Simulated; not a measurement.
# Relaxation around an In vacancy in InP

An In vacancy in InP, a crystal with space group F4̄3m: charge state +1, in a supercell of 35 atoms whose total spin moment was set to 2 μB. The atoms were relaxed with r²SCAN.

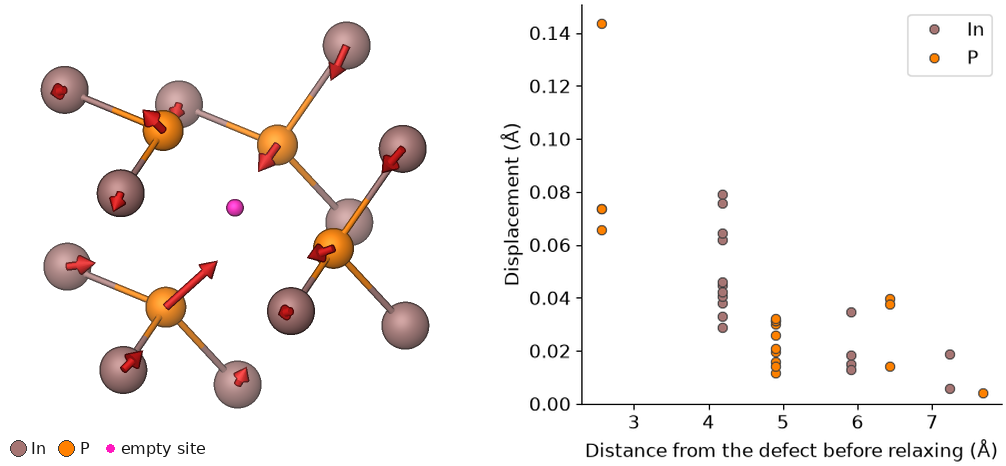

Left: the surroundings of the defect before relaxing, with arrows 10 times as long as the displacements. Right: how far each atom moves.

The nearest neighbours of the empty site are four P. Some of them move toward it and others away: P from 2.56 Å to 2.42–2.63 Å. The largest displacement is 0.14 Å; beyond 4.2 Å, half the shortest distance between a defect and its periodic image, no atom moves by more than 0.04 Å.

Measured cost: 2.7 min on 4 threads of Arm Neoverse V2, shared host (relaxation of atoms, r2SCAN, spin-polarised, In17P18, 35 atoms, charge +1, k-mesh 1×1×1, cutoff 500 eV).
